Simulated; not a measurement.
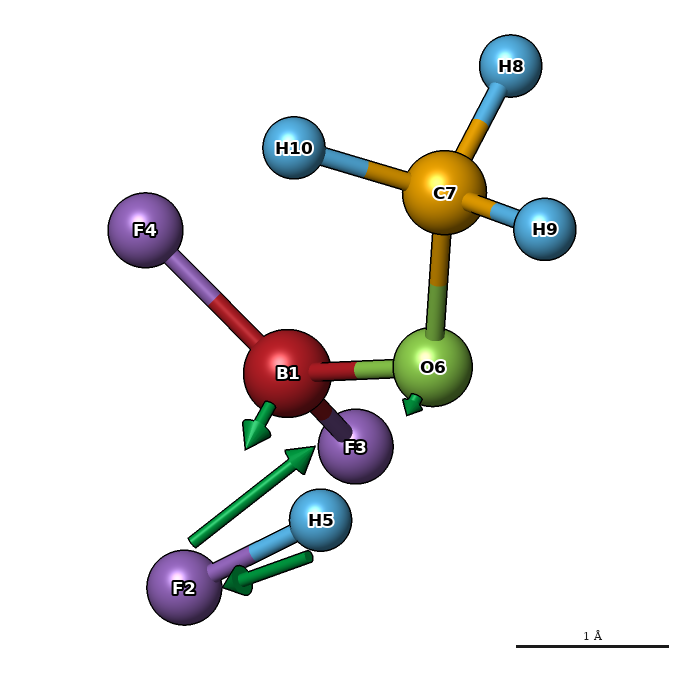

Arrows show the forces on the atoms, 0.7 Å of arrow for 1 eV/Å; forces under a tenth of the largest aren't drawn. Level of theory: PBE0-D4/def2-SVP.

On which atom is the force largest, and how large is it?

Answer. On F2: 1.52 eV/Å.

Along which bond is the force strongest?

Answer. F2–H5, now 1.148 Å: the forces pull its atoms together, so a first step downhill shortens it.

List the force components in the frame of the picture (x right, y up, z towards the viewer), in eV/Å.

```tsv
atom	Fx	Fy	Fz
B1	−0.24	−0.43	0.25
F2	1.17	0.92	0.33
F3	0.00	0.00	0.00
F4	0.00	0.00	−0.01
H5	−0.83	−0.30	−0.66
O6	−0.10	−0.19	0.08
C7	0.01	−0.01	−0.01
H8	0.00	0.00	−0.01
H9	0.00	0.00	0.01
H10	−0.01	0.00	0.01
```

Run time: the PBE0-D4/def2-SVP run behind this (10 atoms in its input) took 30 s on 8 threads of Arm Neoverse V1. The host was shared, and the program was a development build.
